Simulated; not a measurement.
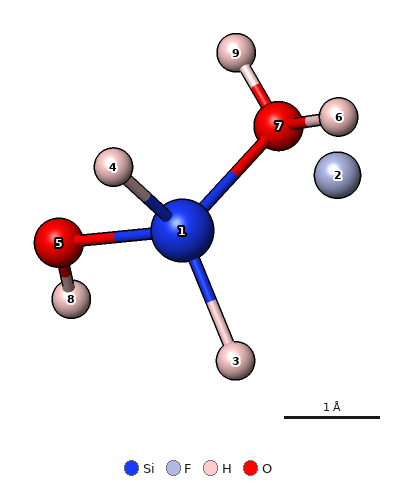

The structure as given in the input (ball-and-stick view, seen at a tilt; atoms are numbered from 1 in the order of the input).

## Molecular dynamics of SiH$_{5}$O$_{2}$F (part 1 of 4)

The run: molecular dynamics of SiH$_{5}$O$_{2}$F. Method and program: RKS B3LYP-D4/def2-SVP.

It belongs to a series of runs on one base structure; here: dynamics from the highest image of the converged band. Figures and captions count atoms from 1; the log counts them from 0 in places.

The input:
```yaml
crystal:
  periodic: [false, false, false]
  atoms:
    - { symbol: Si, position_ang: [-0.433897, -0.233039, 0.330292] }
    - { symbol: F, position_ang: [0.912238, -1.648136, 0.363904] }
    - { symbol: H, position_ang: [-1.309237, -1.1875, -0.389338] }
    - { symbol: H, position_ang: [-0.252131, -0.161884, 1.793282] }
    - { symbol: O, position_ang: [-1.217973, 1.25176, 0.137612] }
    - { symbol: H, position_ang: [1.446683, -0.722693, -0.296844] }
    - { symbol: O, position_ang: [1.039549, 0.232055, -0.710269] }
    - { symbol: H, position_ang: [-1.651506, 1.389867, -0.713431] }
    - { symbol: H, position_ang: [1.466072, 1.079471, -0.515313] }
basis:
  gaussian: { orbitals: def2-SVP }
hamiltonian:
  xc: b3lyp
  dispersion: d4
md:
  timestep: 0.5
  n_steps: 200
  ensemble: nve
  temperature: 100.0
  initial_velocities: maxwell_boltzmann
  seed: 8741
```

Launched with:
```bash
dft run input.yaml --threads 2 --pin off --max-ram 3072MiB --backend cpu --events-out ev --progress --plain --runs-dir out
```

The program's output:
```
Engine: dft, aarch64-unknown-linux-gnu
Functional definition: B3LYP
  parameter a0 = 0.2
  parameter ax = 0.72
  parameter ac = 0.81
  exchange = (1 - a0 - ax)*slater_x + ax*b88_x + a0*exact_x
  correlation = (1 - ac)*vwn_rpa_c + ac*lyp_c
865 factors; integrals over basis functions are off by at most 6.3e-4 eV
mean field evaluation 1: about -14756.6661 eV, gradient 6.8e1 eV
mean field evaluation 2: about -14744.9343 eV, gradient 1.1e2 eV
mean field evaluation 4: about -14764.2104 eV, gradient 5.1e0 eV
mean field evaluation 8: about -14764.2612 eV, gradient 7.0e-2 eV
mean field -14764.26120291 eV, -542.5765916313 hartree, gradient 4.1e-5 eV, S^2 0.000000; 0 other end points of the search recorded, 0 dependent functions left out
the calculation of the forces begins
reference -14764.26141663 eV, -542.5765994855 hartree; 22, 22 occupied and 63, 63 virtual orbitals, 865 factors
md step     0: t =     0.00 fs  T =   100.0 K  F+E_penalty+E_count = -14764.47595233 eV  E_kin = 0.090482 eV  conserved = -14764.38547033 eV  (23 SCF iters)
these checks for a lower state are left out or cut short: starts, cluster_reference, orbital_swaps, neighbouring_geometries, increment
865 factors; integrals over basis functions are off by at most 6.2e-4 eV
mean field evaluation 16: about -14764.2500 eV, gradient 1.5e-3 eV
mean field -14764.25930675 eV, -542.5765219488 hartree, gradient 5.9e-5 eV, S^2 0.000000; 0 other end points of the search recorded, 0 dependent functions left out
the calculation of the forces begins
reference -14764.25952049 eV, -542.5765298033 hartree; 22, 22 occupied and 63, 63 virtual orbitals, 865 factors
md step     1: t =     0.50 fs  T =    98.0 K  F+E_penalty+E_count = -14764.47408188 eV  E_kin = 0.088661 eV  conserved = -14764.38542045 eV  (26 SCF iters)
[... from here on the SCF iterations and repeated set-up lines of each step are left out, up to the last step ...]
md step     2: t =     1.00 fs  T =    92.8 K  F+E_penalty+E_count = -14764.46925312 eV  E_kin = 0.083941 eV  conserved = -14764.38531202 eV  (25 SCF iters)
md step     3: t =     1.50 fs  T =    86.1 K  F+E_penalty+E_count = -14764.46312897 eV  E_kin = 0.077933 eV  conserved = -14764.38519591 eV  (26 SCF iters)
md step     4: t =     2.00 fs  T =    80.0 K  F+E_penalty+E_count = -14764.45751086 eV  E_kin = 0.072390 eV  conserved = -14764.38512074 eV  (25 SCF iters)
md step     5: t =     2.50 fs  T =    75.7 K  F+E_penalty+E_count = -14764.45357780 eV  E_kin = 0.068465 eV  conserved = -14764.38511328 eV  (26 SCF iters)
md step     6: t =     3.00 fs  T =    73.3 K  F+E_penalty+E_count = -14764.45146454 eV  E_kin = 0.066295 eV  conserved = -14764.38516914 eV  (25 SCF iters)
md step     7: t =     3.50 fs  T =    71.9 K  F+E_penalty+E_count = -14764.45032457 eV  E_kin = 0.065068 eV  conserved = -14764.38525679 eV  (25 SCF iters)
md step     8: t =     4.00 fs  T =    70.2 K  F+E_penalty+E_count = -14764.44882189 eV  E_kin = 0.063491 eV  conserved = -14764.38533094 eV  (25 SCF iters)
md step     9: t =     4.50 fs  T =    66.9 K  F+E_penalty+E_count = -14764.44583925 eV  E_kin = 0.060488 eV  conserved = -14764.38535101 eV  (25 SCF iters)
md step    10: t =     5.00 fs  T =    61.7 K  F+E_penalty+E_count = -14764.44110611 eV  E_kin = 0.055806 eV  conserved = -14764.38530033 eV  (26 SCF iters)
md step    11: t =     5.50 fs  T =    55.5 K  F+E_penalty+E_count = -14764.43544421 eV  E_kin = 0.050246 eV  conserved = -14764.38519823 eV  (26 SCF iters)
md step    12: t =     6.00 fs  T =    50.1 K  F+E_penalty+E_count = -14764.43044589 eV  E_kin = 0.045348 eV  conserved = -14764.38509806 eV  (26 SCF iters)
md step    13: t =     6.50 fs  T =    47.1 K  F+E_penalty+E_count = -14764.42765710 eV  E_kin = 0.042599 eV  conserved = -14764.38505797 eV  (26 SCF iters)
md step    14: t =     7.00 fs  T =    47.1 K  F+E_penalty+E_count = -14764.42769015 eV  E_kin = 0.042585 eV  conserved = -14764.38510480 eV  (26 SCF iters)
md step    15: t =     7.50 fs  T =    49.3 K  F+E_penalty+E_count = -14764.42982148 eV  E_kin = 0.044608 eV  conserved = -14764.38521363 eV  (25 SCF iters)
md step    16: t =     8.00 fs  T =    52.0 K  F+E_penalty+E_count = -14764.43237285 eV  E_kin = 0.047050 eV  conserved = -14764.38532279 eV  (25 SCF iters)
md step    17: t =     8.50 fs  T =    53.4 K  F+E_penalty+E_count = -14764.43365090 eV  E_kin = 0.048278 eV  conserved = -14764.38537250 eV  (25 SCF iters)
md step    18: t =     9.00 fs  T =    52.5 K  F+E_penalty+E_count = -14764.43286771 eV  E_kin = 0.047530 eV  conserved = -14764.38533800 eV  (24 SCF iters)
md step    19: t =     9.50 fs  T =    50.1 K  F+E_penalty+E_count = -14764.43053661 eV  E_kin = 0.045299 eV  conserved = -14764.38523750 eV  (25 SCF iters)
md step    20: t =    10.00 fs  T =    47.6 K  F+E_penalty+E_count = -14764.42820038 eV  E_kin = 0.043081 eV  conserved = -14764.38511890 eV  (26 SCF iters)
md step    21: t =    10.50 fs  T =    47.1 K  F+E_penalty+E_count = -14764.42769537 eV  E_kin = 0.042661 eV  conserved = -14764.38503476 eV  (26 SCF iters)
md step    22: t =    11.00 fs  T =    50.1 K  F+E_penalty+E_count = -14764.43032998 eV  E_kin = 0.045310 eV  conserved = -14764.38502009 eV  (23 SCF iters)
md step    23: t =    11.50 fs  T =    56.6 K  F+E_penalty+E_count = -14764.43633299 eV  E_kin = 0.051254 eV  conserved = -14764.38507925 eV  (22 SCF iters)
md step    24: t =    12.00 fs  T =    65.9 K  F+E_penalty+E_count = -14764.44478186 eV  E_kin = 0.059596 eV  conserved = -14764.38518593 eV  (26 SCF iters)
md step    25: t =    12.50 fs  T =    76.0 K  F+E_penalty+E_count = -14764.45401682 eV  E_kin = 0.068723 eV  conserved = -14764.38529390 eV  (25 SCF iters)
md step    26: t =    13.00 fs  T =    85.1 K  F+E_penalty+E_count = -14764.46236697 eV  E_kin = 0.077012 eV  conserved = -14764.38535545 eV  (25 SCF iters)
md step    27: t =    13.50 fs  T =    92.3 K  F+E_penalty+E_count = -14764.46889627 eV  E_kin = 0.083555 eV  conserved = -14764.38534135 eV  (25 SCF iters)
md step    28: t =    14.00 fs  T =    97.9 K  F+E_penalty+E_count = -14764.47384716 eV  E_kin = 0.088589 eV  conserved = -14764.38525769 eV  (25 SCF iters)
md step    29: t =    14.50 fs  T =   103.2 K  F+E_penalty+E_count = -14764.47852978 eV  E_kin = 0.093381 eV  conserved = -14764.38514913 eV  (25 SCF iters)
md step    30: t =    15.00 fs  T =   110.0 K  F+E_penalty+E_count = -14764.48462721 eV  E_kin = 0.099549 eV  conserved = -14764.38507786 eV  (25 SCF iters)
md step    31: t =    15.50 fs  T =   119.5 K  F+E_penalty+E_count = -14764.49323582 eV  E_kin = 0.108147 eV  conserved = -14764.38508861 eV  (25 SCF iters)
md step    32: t =    16.00 fs  T =   131.5 K  F+E_penalty+E_count = -14764.50419301 eV  E_kin = 0.119016 eV  conserved = -14764.38517743 eV  (25 SCF iters)
md step    33: t =    16.50 fs  T =   144.6 K  F+E_penalty+E_count = -14764.51613887 eV  E_kin = 0.130844 eV  conserved = -14764.38529438 eV  (25 SCF iters)
md step    34: t =    17.00 fs  T =   156.8 K  F+E_penalty+E_count = -14764.52727662 eV  E_kin = 0.141901 eV  conserved = -14764.38537590 eV  (26 SCF iters)
md step    35: t =    17.50 fs  T =   166.8 K  F+E_penalty+E_count = -14764.53634663 eV  E_kin = 0.150964 eV  conserved = -14764.38538244 eV  (25 SCF iters)
md step    36: t =    18.00 fs  T =   174.5 K  F+E_penalty+E_count = -14764.54324500 eV  E_kin = 0.157929 eV  conserved = -14764.38531620 eV  (25 SCF iters)
md step    37: t =    18.50 fs  T =   181.0 K  F+E_penalty+E_count = -14764.54900400 eV  E_kin = 0.163790 eV  conserved = -14764.38521429 eV  (25 SCF iters)
md step    38: t =    19.00 fs  T =   188.0 K  F+E_penalty+E_count = -14764.55522534 eV  E_kin = 0.170098 eV  conserved = -14764.38512714 eV  (24 SCF iters)
md step    39: t =    19.50 fs  T =   196.9 K  F+E_penalty+E_count = -14764.56329521 eV  E_kin = 0.178200 eV  conserved = -14764.38509512 eV  (24 SCF iters)
md step    40: t =    20.00 fs  T =   208.5 K  F+E_penalty+E_count = -14764.57375154 eV  E_kin = 0.188620 eV  conserved = -14764.38513130 eV  (24 SCF iters)
md step    41: t =    20.50 fs  T =   222.0 K  F+E_penalty+E_count = -14764.58606908 eV  E_kin = 0.200851 eV  conserved = -14764.38521834 eV  (24 SCF iters)
md step    42: t =    21.00 fs  T =   236.1 K  F+E_penalty+E_count = -14764.59892777 eV  E_kin = 0.213612 eV  conserved = -14764.38531621 eV  (24 SCF iters)
md step    43: t =    21.50 fs  T =   249.2 K  F+E_penalty+E_count = -14764.61083831 eV  E_kin = 0.225460 eV  conserved = -14764.38537873 eV  (24 SCF iters, 3 dispersion substeps)
md step    44: t =    22.00 fs  T =   260.3 K  F+E_penalty+E_count = -14764.62086181 eV  E_kin = 0.235488 eV  conserved = -14764.38537336 eV  (25 SCF iters, 3 dispersion substeps)
md step    45: t =    22.50 fs  T =   269.5 K  F+E_penalty+E_count = -14764.62910942 eV  E_kin = 0.243811 eV  conserved = -14764.38529868 eV  (25 SCF iters, 3 dispersion substeps)
md step    46: t =    23.00 fs  T =   278.0 K  F+E_penalty+E_count = -14764.63675124 eV  E_kin = 0.251560 eV  conserved = -14764.38519107 eV  (25 SCF iters, 3 dispersion substeps)
md step    47: t =    23.50 fs  T =   287.7 K  F+E_penalty+E_count = -14764.64544342 eV  E_kin = 0.260332 eV  conserved = -14764.38511135 eV  (25 SCF iters, 3 dispersion substeps)
md step    48: t =    24.00 fs  T =   299.8 K  F+E_penalty+E_count = -14764.65639962 eV  E_kin = 0.271290 eV  conserved = -14764.38510958 eV  (25 SCF iters, 3 dispersion substeps)
md step    49: t =    24.50 fs  T =   314.4 K  F+E_penalty+E_count = -14764.66963692 eV  E_kin = 0.284446 eV  conserved = -14764.38519090 eV  (24 SCF iters, 3 dispersion substeps)
md step    50: t =    25.00 fs  T =   330.0 K  F+E_penalty+E_count = -14764.68390694 eV  E_kin = 0.298598 eV  conserved = -14764.38530919 eV  (26 SCF iters, 3 dispersion substeps)
md step    51: t =    25.50 fs  T =   344.8 K  F+E_penalty+E_count = -14764.69739967 eV  E_kin = 0.312003 eV  conserved = -14764.38539626 eV  (25 SCF iters, 3 dispersion substeps)
md step    52: t =    26.00 fs  T =   357.4 K  F+E_penalty+E_count = -14764.70878129 eV  E_kin = 0.323377 eV  conserved = -14764.38540449 eV  (25 SCF iters, 3 dispersion substeps)
md step    53: t =    26.50 fs  T =   367.6 K  F+E_penalty+E_count = -14764.71793135 eV  E_kin = 0.332600 eV  conserved = -14764.38533114 eV  (25 SCF iters, 3 dispersion substeps)
md step    54: t =    27.00 fs  T =   376.6 K  F+E_penalty+E_count = -14764.72599365 eV  E_kin = 0.340778 eV  conserved = -14764.38521561 eV  (25 SCF iters, 3 dispersion substeps)
md step    55: t =    27.50 fs  T =   386.4 K  F+E_penalty+E_count = -14764.73477297 eV  E_kin = 0.349657 eV  conserved = -14764.38511641 eV  (24 SCF iters, 3 dispersion substeps)
md step    56: t =    28.00 fs  T =   398.7 K  F+E_penalty+E_count = -14764.74582631 eV  E_kin = 0.360743 eV  conserved = -14764.38508301 eV  (24 SCF iters, 3 dispersion substeps)
md step    57: t =    28.50 fs  T =   414.0 K  F+E_penalty+E_count = -14764.75968829 eV  E_kin = 0.374553 eV  conserved = -14764.38513490 eV  (24 SCF iters, 3 dispersion substeps)
md step    58: t =    29.00 fs  T =   431.4 K  F+E_penalty+E_count = -14764.77556461 eV  E_kin = 0.390311 eV  conserved = -14764.38525395 eV  (25 SCF iters, 3 dispersion substeps)
md step    59: t =    29.50 fs  T =   448.9 K  F+E_penalty+E_count = -14764.79161169 eV  E_kin = 0.406219 eV  conserved = -14764.38539302 eV  (24 SCF iters, 3 dispersion substeps)
md step    60: t =    30.00 fs  T =   464.4 K  F+E_penalty+E_count = -14764.80568376 eV  E_kin = 0.420191 eV  conserved = -14764.38549229 eV  (25 SCF iters, 3 dispersion substeps)
md step    61: t =    30.50 fs  T =   476.1 K  F+E_penalty+E_count = -14764.81626968 eV  E_kin = 0.430768 eV  conserved = -14764.38550207 eV  (24 SCF iters, 3 dispersion substeps)
md step    62: t =    31.00 fs  T =   483.9 K  F+E_penalty+E_count = -14764.82325228 eV  E_kin = 0.437844 eV  conserved = -14764.38540815 eV  (24 SCF iters, 3 dispersion substeps)
md step    63: t =    31.50 fs  T =   489.5 K  F+E_penalty+E_count = -14764.82811352 eV  E_kin = 0.442868 eV  conserved = -14764.38524587 eV  (24 SCF iters, 3 dispersion substeps)
md step    64: t =    32.00 fs  T =   495.4 K  F+E_penalty+E_count = -14764.83336493 eV  E_kin = 0.448271 eV  conserved = -14764.38509405 eV  (24 SCF iters, 3 dispersion substeps)
md step    65: t =    32.50 fs  T =   504.3 K  F+E_penalty+E_count = -14764.84133569 eV  E_kin = 0.456300 eV  conserved = -14764.38503556 eV  (24 SCF iters, 3 dispersion substeps)
md step    66: t =    33.00 fs  T =   517.0 K  F+E_penalty+E_count = -14764.85291805 eV  E_kin = 0.467812 eV  conserved = -14764.38510590 eV  (24 SCF iters, 3 dispersion substeps)
md step    67: t =    33.50 fs  T =   532.5 K  F+E_penalty+E_count = -14764.86704125 eV  E_kin = 0.481774 eV  conserved = -14764.38526688 eV  (25 SCF iters, 3 dispersion substeps)
md step    68: t =    34.00 fs  T =   548.0 K  F+E_penalty+E_count = -14764.88125454 eV  E_kin = 0.495824 eV  conserved = -14764.38543025 eV  (24 SCF iters, 3 dispersion substeps)
md step    69: t =    34.50 fs  T =   560.9 K  F+E_penalty+E_count = -14764.89306685 eV  E_kin = 0.507554 eV  conserved = -14764.38551263 eV  (25 SCF iters, 3 dispersion substeps)
md step    70: t =    35.00 fs  T =   570.0 K  F+E_penalty+E_count = -14764.90121997 eV  E_kin = 0.515739 eV  conserved = -14764.38548136 eV  (25 SCF iters, 3 dispersion substeps)
md step    71: t =    35.50 fs  T =   575.6 K  F+E_penalty+E_count = -14764.90620256 eV  E_kin = 0.520839 eV  conserved = -14764.38536382 eV  (25 SCF iters, 3 dispersion substeps)
md step    72: t =    36.00 fs  T =   579.8 K  F+E_penalty+E_count = -14764.90984511 eV  E_kin = 0.524621 eV  conserved = -14764.38522412 eV  (25 SCF iters, 3 dispersion substeps)
md step    73: t =    36.50 fs  T =   584.9 K  F+E_penalty+E_count = -14764.91433348 eV  E_kin = 0.529206 eV  conserved = -14764.38512795 eV  (25 SCF iters, 3 dispersion substeps)
md step    74: t =    37.00 fs  T =   592.5 K  F+E_penalty+E_count = -14764.92118120 eV  E_kin = 0.536066 eV  conserved = -14764.38511474 eV  (24 SCF iters, 3 dispersion substeps)
md step    75: t =    37.50 fs  T =   602.8 K  F+E_penalty+E_count = -14764.93060506 eV  E_kin = 0.545420 eV  conserved = -14764.38518540 eV  (25 SCF iters, 3 dispersion substeps)
md step    76: t =    38.00 fs  T =   614.7 K  F+E_penalty+E_count = -14764.94150180 eV  E_kin = 0.556195 eV  conserved = -14764.38530661 eV  (24 SCF iters, 3 dispersion substeps)
md step    77: t =    38.50 fs  T =   626.1 K  F+E_penalty+E_count = -14764.95197221 eV  E_kin = 0.566548 eV  conserved = -14764.38542432 eV  (24 SCF iters, 3 dispersion substeps)
md step    78: t =    39.00 fs  T =   635.1 K  F+E_penalty+E_count = -14764.96017776 eV  E_kin = 0.574695 eV  conserved = -14764.38548238 eV  (24 SCF iters, 3 dispersion substeps)
md step    79: t =    39.50 fs  T =   640.8 K  F+E_penalty+E_count = -14764.96522218 eV  E_kin = 0.579777 eV  conserved = -14764.38544516 eV  (25 SCF iters, 3 dispersion substeps)
md step    80: t =    40.00 fs  T =   643.6 K  F+E_penalty+E_count = -14764.96769309 eV  E_kin = 0.582373 eV  conserved = -14764.38531982 eV  (24 SCF iters, 3 dispersion substeps)
md step    81: t =    40.50 fs  T =   645.8 K  F+E_penalty+E_count = -14764.96952830 eV  E_kin = 0.584365 eV  conserved = -14764.38516354 eV  (24 SCF iters, 3 dispersion substeps)
md step    82: t =    41.00 fs  T =   649.9 K  F+E_penalty+E_count = -14764.97311967 eV  E_kin = 0.588059 eV  conserved = -14764.38506100 eV  (24 SCF iters, 3 dispersion substeps)
md step    83: t =    41.50 fs  T =   657.5 K  F+E_penalty+E_count = -14764.98002309 eV  E_kin = 0.594949 eV  conserved = -14764.38507446 eV  (24 SCF iters, 3 dispersion substeps)
md step    84: t =    42.00 fs  T =   668.4 K  F+E_penalty+E_count = -14764.99002119 eV  E_kin = 0.604820 eV  conserved = -14764.38520118 eV  (24 SCF iters, 3 dispersion substeps)
md step    85: t =    42.50 fs  T =   680.6 K  F+E_penalty+E_count = -14765.00116827 eV  E_kin = 0.615795 eV  conserved = -14764.38537294 eV  (25 SCF iters, 3 dispersion substeps)
md step    86: t =    43.00 fs  T =   691.1 K  F+E_penalty+E_count = -14765.01082486 eV  E_kin = 0.625326 eV  conserved = -14764.38549907 eV  (24 SCF iters, 3 dispersion substeps)
md step    87: t =    43.50 fs  T =   698.0 K  F+E_penalty+E_count = -14765.01703924 eV  E_kin = 0.631519 eV  conserved = -14764.38552010 eV  (25 SCF iters, 3 dispersion substeps)
md step    88: t =    44.00 fs  T =   700.7 K  F+E_penalty+E_count = -14765.01946839 eV  E_kin = 0.634033 eV  conserved = -14764.38543571 eV  (24 SCF iters, 3 dispersion substeps)
md step    89: t =    44.50 fs  T =   700.8 K  F+E_penalty+E_count = -14765.01940161 eV  E_kin = 0.634106 eV  conserved = -14764.38529564 eV  (24 SCF iters, 3 dispersion substeps)
md step    90: t =    45.00 fs  T =   700.5 K  F+E_penalty+E_count = -14765.01900477 eV  E_kin = 0.633836 eV  conserved = -14764.38516859 eV  (24 SCF iters, 3 dispersion substeps)
md step    91: t =    45.50 fs  T =   702.0 K  F+E_penalty+E_count = -14765.02025967 eV  E_kin = 0.635152 eV  conserved = -14764.38510803 eV  (24 SCF iters, 3 dispersion substeps)
md step    92: t =    46.00 fs  T =   706.2 K  F+E_penalty+E_count = -14765.02411691 eV  E_kin = 0.638983 eV  conserved = -14764.38513369 eV  (25 SCF iters, 3 dispersion substeps)
md step    93: t =    46.50 fs  T =   712.8 K  F+E_penalty+E_count = -14765.03017474 eV  E_kin = 0.644946 eV  conserved = -14764.38522848 eV  (25 SCF iters, 3 dispersion substeps)
md step    94: t =    47.00 fs  T =   720.1 K  F+E_penalty+E_count = -14765.03694196 eV  E_kin = 0.651594 eV  conserved = -14764.38534819 eV  (25 SCF iters, 3 dispersion substeps)
md step    95: t =    47.50 fs  T =   726.2 K  F+E_penalty+E_count = -14765.04253940 eV  E_kin = 0.657102 eV  conserved = -14764.38543713 eV  (24 SCF iters, 3 dispersion substeps)
md step    96: t =    48.00 fs  T =   729.6 K  F+E_penalty+E_count = -14765.04557689 eV  E_kin = 0.660127 eV  conserved = -14764.38544961 eV  (25 SCF iters, 3 dispersion substeps)
md step    97: t =    48.50 fs  T =   730.0 K  F+E_penalty+E_count = -14765.04586039 eV  E_kin = 0.660487 eV  conserved = -14764.38537294 eV  (25 SCF iters, 3 dispersion substeps)
md step    98: t =    49.00 fs  T =   728.7 K  F+E_penalty+E_count = -14765.04457264 eV  E_kin = 0.659331 eV  conserved = -14764.38524132 eV  (25 SCF iters, 3 dispersion substeps)
md step    99: t =    49.50 fs  T =   727.9 K  F+E_penalty+E_count = -14765.04372920 eV  E_kin = 0.658604 eV  conserved = -14764.38512559 eV  (24 SCF iters, 3 dispersion substeps)
md step   100: t =    50.00 fs  T =   729.4 K  F+E_penalty+E_count = -14765.04508974 eV  E_kin = 0.659995 eV  conserved = -14764.38509469 eV  (25 SCF iters, 3 dispersion substeps)
md step   101: t =    50.50 fs  T =   733.8 K  F+E_penalty+E_count = -14765.04911371 eV  E_kin = 0.663943 eV  conserved = -14764.38517119 eV  (25 SCF iters, 3 dispersion substeps)
md step   102: t =    51.00 fs  T =   739.7 K  F+E_penalty+E_count = -14765.05462453 eV  E_kin = 0.669310 eV  conserved = -14764.38531424 eV  (25 SCF iters, 3 dispersion substeps)
```

The B3LYP-D4/def2-SVP dynamics run behind this (9 atoms in its input) took 4.8 min (wall time) on 2 threads of Arm Neoverse V1, with a peak memory of 0.16 GiB. The host was shared, and the program was a development build.
